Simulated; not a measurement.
## Electronic structure of C28H28MoN4O (MoO octamethylporphyrin) (triplet) in real space

C28H28MoN4O (MoO octamethylporphyrin) (triplet), 62 atoms.

Geometry: PBE-D4/def2-SVP; core potentials replace the inner electrons of Mo.

Computed with UKS PBE0-D4/def2-SVP.

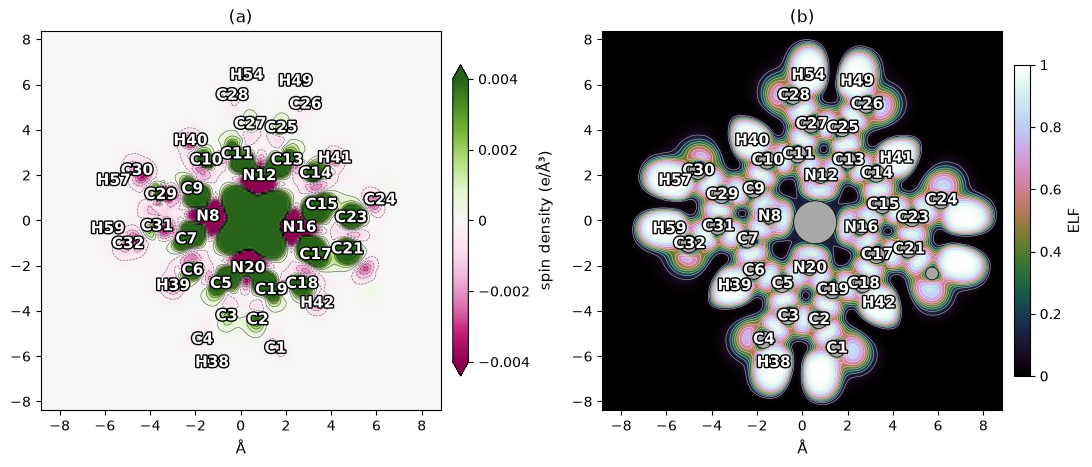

Figure 1. (a) spin density (α minus β); (b) electron localisation function on the plane of atoms C5, C6 and C7. Grey discs cover the atomic cores in the ELF map.

Q: Read the bonding off the picture.

A: The section cuts through C, N and H sites.
C–C (1.38 Å): the ELF peaks at about 0.95 between the atoms: localised, covalent bonding.
C–N (1.39 Å): the ELF peaks at about 0.90 between the atoms; a covalent bond.
C–H (1.10 Å): the ELF climbs to about 1 towards the hydrogen, as it does in any bond to H: a covalent bond by its length.
C–C (1.43 Å): the ELF peaks at about 0.95 between the atoms; localised, covalent bonding.
C–C (1.49 Å): the ELF peaks at about 0.95 between the atoms: localised, covalent bonding.
The unpaired spin (2 electrons) lies mostly on Mo61 (about 1.1), in electrons by Hirshfeld's partition.

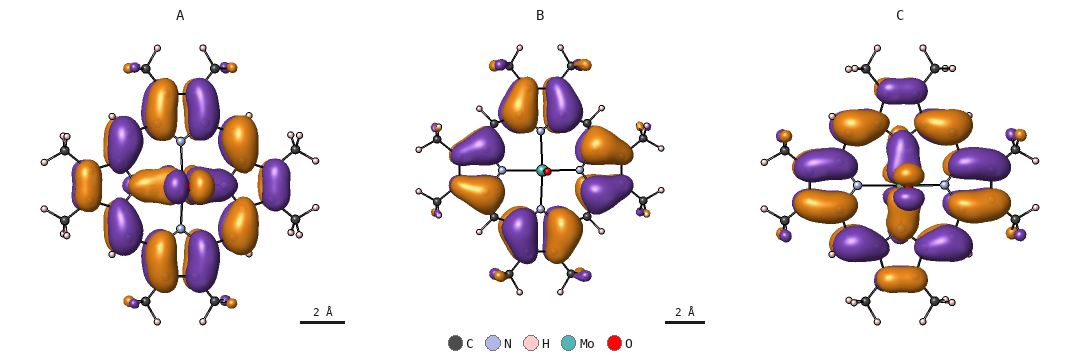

Figure 2. Three frontier orbitals at ±0.05 Å⁻³ᐟ² (orange and purple are the two phases), in no order.

Q: Order the three orbitals by energy and name them. All are α orbitals.

A: B is the HOMO−1 (α) (−5.65 eV). It lies mainly on C7 (about 10 %), C9 (about 10 %), C15 (about 10 %), C17 (about 10 %), C11 (about 5 %), C13 (about 5 %), C19 (about 5 %) and C5 (about 5 %). A is the HOMO (α) (−3.73 eV). No atom holds more than about 15 % of it (Hirshfeld); by element the shares are C 70 %, Mo 10 %, N 10 %, O 5 % and H 5 %. C is the LUMO (α) (−2.38 eV). No atom holds more than about 10 % of it (Hirshfeld); by element the shares are C 75 %, N 10 %, Mo 5 % and H 5 %.

Q: What is the gap between the highest occupied and lowest empty α orbitals?

A: 1.35 eV between the orbital energies.

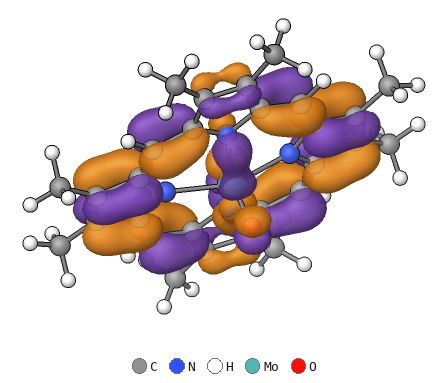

Figure 3. One frontier orbital at ±0.08 Å⁻³ᐟ² (orange and purple are the two phases), seen at an oblique angle.

Q: Which orbital is it: HOMO (α) or LUMO (α)?

A: The LUMO (α), at −2.38 eV. No atom holds more than about 10 % of it (Hirshfeld); by element the shares are C 75 %, N 10 %, Mo 5 % and H 5 %.

Cost: the PBE0-D4/def2-SVP single point behind this (62 atoms in its input) took 8.6 s of wall time on one NVIDIA H100 GPU, with 2 threads of AMD EPYC 7R13. The command was `dft run in.yaml --threads 2 --pin off --events-out ev --progress --plain --max-ram 22528MiB --backend cuda --devices 0, --max-vram 18GiB`. The host and GPU were shared, so the time is rough. The program was a development build.
